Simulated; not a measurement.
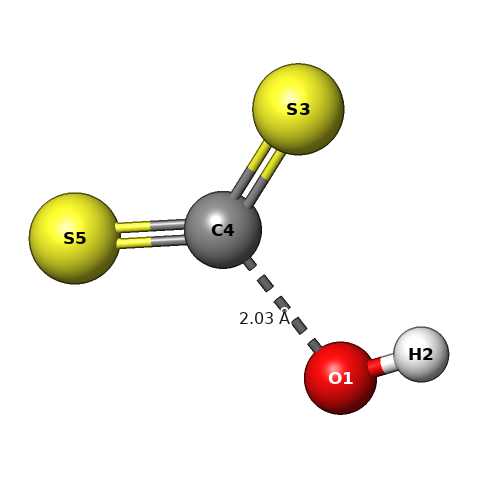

Two molecules or ions; the broken line marks their closest contact (measured against van der Waals radii). State: charge −1, singlet. Geometry: a pair of rigid molecules at a changed separation. Program: an electronic-structure code.

Which two species are they?

Answer. HO and CS2 (`S=C=S.[OH-]`).

Give the counterpoise-corrected interaction energy (kJ/mol, monomers kept as in the pair) with RHF-CCSD(T) (frozen core)/def2-TZVPPD; B3LYP-D4/def2-TZVPPD; ωB97M-V/def2-TZVPPD; PBE0-D4/def2-TZVPPD.

| level | interaction energy (kJ/mol) |
| --- | --- |
| RHF-CCSD(T) (frozen core)/def2-TZVPPD | −228.9 |
| B3LYP-D4/def2-TZVPPD | −251.2 |
| ωB97M-V/def2-TZVPPD | −255.9 |
| PBE0-D4/def2-TZVPPD | −266.3 |

Time and hardware: 12 timed runs behind this (inputs of 2 to 5 atoms) needed 1.8 to 62 s of wall time each (median 4.7 s), on 2 threads of Arm Neoverse V1. The hosts were shared, and the program was a development build.
